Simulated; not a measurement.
# W(100) + 4 layers Mo(100) / 5.0 Å vacuum / W(100) under bias, part 2 of 2

What do a few layers of another metal do to the tunnel current? Case: W(100) + 4 layers Mo(100) / 5.0 Å vacuum / W(100).

unnamed code; plane-wave DFT, PBE, PAW files; density and current solved under bias between two reservoirs (Landauer), atoms on ideal sites.

So far: Set-up; Current against voltage.

## (2) Current against voltage (continued)

The open channels of the leads at 0 V, zone mean by energy, zero at the Fermi level:

| energy (eV) | channels left | channels right |
| --- | --- | --- |
| -0.288 | 1.23 | 1.23 |
| -0.252 | 1.21 | 1.23 |
| -0.216 | 1.21 | 1.21 |
| -0.180 | 1.21 | 1.21 |
| -0.144 | 1.23 | 1.23 |
| -0.108 | 1.23 | 1.23 |
| -0.072 | 1.19 | 1.19 |
| -0.036 | 1.17 | 1.21 |
| 0.000 | 1.28 | 1.23 |
| 0.036 | 1.23 | 1.28 |
| 0.072 | 1.28 | 1.23 |
| 0.108 | 1.36 | 1.28 |
| 0.144 | 1.60 | 1.52 |
| 0.180 | 1.62 | 1.64 |
| 0.216 | 1.56 | 1.56 |
| 0.252 | 1.64 | 1.60 |
| 0.288 | 1.60 | 1.64 |

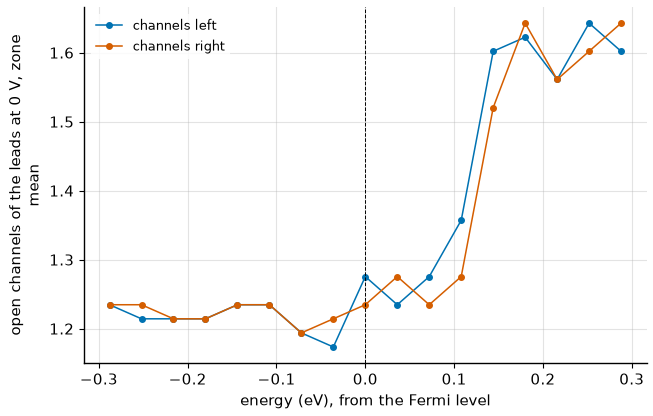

Open channels of the leads at 0 V, zone mean, plotted against energy.

Hartree potential energy less that at 0 V, planar mean against z:

| z (Å) | 0.5 V (eV) | -0.5 V (eV) | 1 V (eV) | -1 V (eV) |
| --- | --- | --- | --- | --- |
| 0 | -0.0152 | 0.0254 | -0.0302 | 0.0549 |
| 10 | 0.234 | -0.224 | 0.469 | -0.447 |
| 20 | 0.223 | -0.197 | 0.451 | -0.407 |
| 30 | 0.188 | -0.180 | 0.394 | -0.404 |
| 40 | -0.231 | 0.149 | -0.488 | 0.424 |
| 50 | -0.237 | 0.256 | -0.484 | 0.524 |
| 60 | -0.266 | 0.276 | -0.531 | 0.553 |

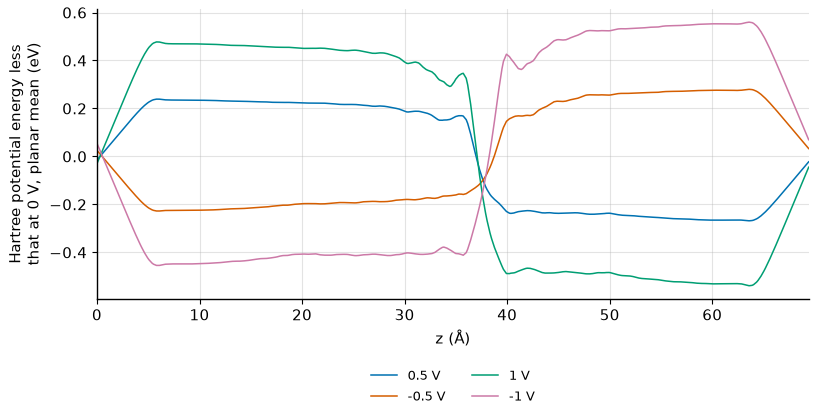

Hartree potential energy less that at 0 V, planar mean against z.

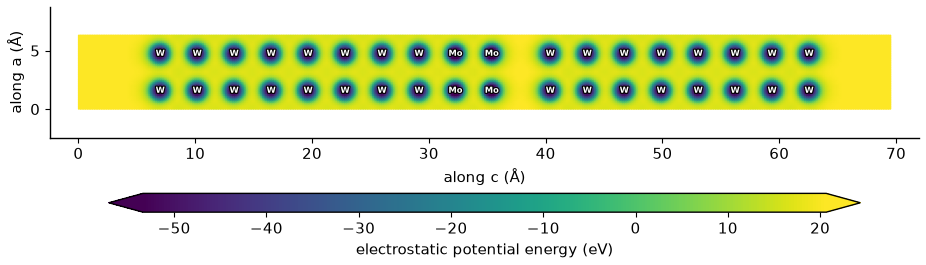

Electrostatic potential energy in the ca plane at fractional y = 0.000, with atoms of W and Mo within 0.2 Å of it. With pseudopotentials it is smooth inside the atoms' cores, unlike the true potential. The map starts off the cell's origin, so that atoms lie inside it.

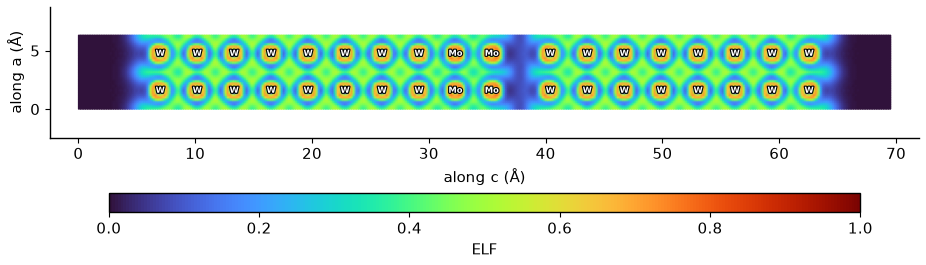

ELF in the ca plane at fractional y = 0.000, with atoms of W and Mo within 0.2 Å of it. It is the smooth field of the valence electrons, not physical close to the nuclei. The map starts off the cell's origin, so that atoms lie inside it.

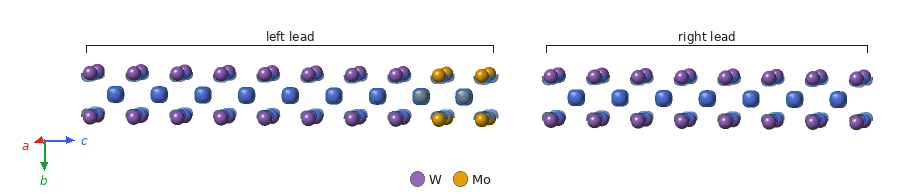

Surface of ELF = 0.68.

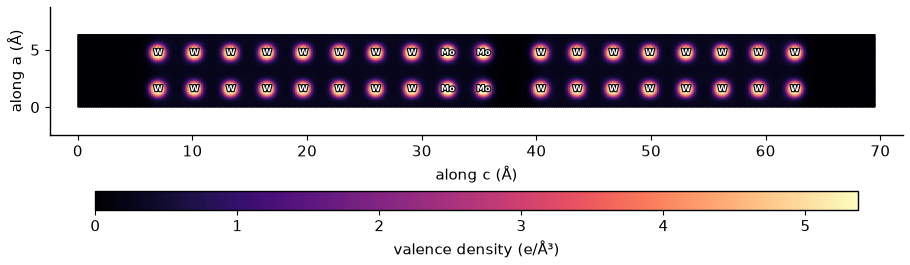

Valence density in the ca plane at fractional y = 0.000, with atoms of W and Mo within 0.2 Å of it. It is the smooth field of the valence electrons, not physical close to the nuclei. The map starts off the cell's origin, so that atoms lie inside it.

The biased cycles converged, and the potential of a lead differs from one period to the next by at most 72 meV, more than the few hundredths of an eV wanted.

By hand: at 1 V the transmission averages 0.0899 per spin between −V/2 and V/2, so I ≈ G0 T V = 7.748×10⁻⁵ S × 0.0899 × 1 V = 7.0e-6 A, against 7.0e-6 A from the program's sum.

## (3) Differences of the sweep

This step: plane-wave DFT, PBE, PAW files; density and current solved under bias between two reservoirs (Landauer), differences of the sweep.

dI/dV by differences against bias:

| bias (V) | dI/dV by differences (G0 a cell) |
| --- | --- |
| -0.750 | 0.0954 |
| -0.250 | 0.122 |
| 0.250 | 0.123 |
| 0.750 | 0.0570 |

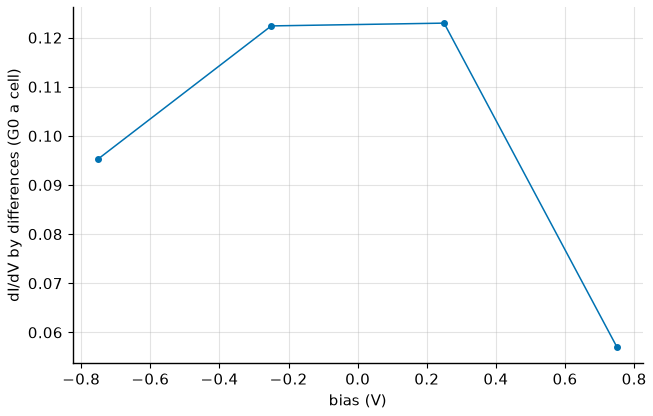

dI/dV by differences, plotted against bias.

Rectification, by row:

| \|V\| (V) | I(+V) / \|I(-V)\| |
| --- | --- |
| 0.5 | 1.005 |
| 1 | 0.8266 |

## (4) Outcome

```
conductance at 0 V        : 9.8e13 S/m²
current density at -1 V   : -8.42e13 A/m²
current density at -0.5 V : -4.73e13 A/m²
current density at 0.5 V  : 4.76e13 A/m²
current density at 1 V    : 6.96e13 A/m²
voltage drop at 1 V       : 0.937 V
```

The junction passes 7.0e13 A/m² at 1 V and has a conductance of 9.8e13 S/m² at 0 V. With 0.13 G0 per surface cell the junction lies between tunnelling and contact. 93.7 % of the bias falls between the cuts in the two leads at 1 V, the rest at the reservoirs. From 0.5 to 1 V in size, I/V changes by a factor of 0.73 on the positive branch (sublinear) and 0.89 on the negative one (near linear). The leads' potential fails to repeat by up to 72 meV, more than the few hundredths of an eV wanted. On every other k-point the current differs by up to 34 % (at -0.5 V), so the mesh isn't converged. Spin-orbit coupling is left out, which matters for W. Mo(100) is stretched by 0.57 % in plane to fit W(100), at its own atomic volume.

Measured cost of a run of the study that this comes from (SCF and current under bias, PBE, Mo2W15, 34 atoms, k-mesh 6×6×1, cutoff 420 eV): 52 min on 4 threads of Arm Neoverse V1, shared host.

[Logs are printed without paths, hosts, clocks, repeated set-up lines and the standing remarks that a program may print on its own settings, such as how far it seeks lower states.]

[Hosts, paths, dates, database ids (printed as entryN), source tags and the programs' standing remarks are cut or masked in the printed files.]
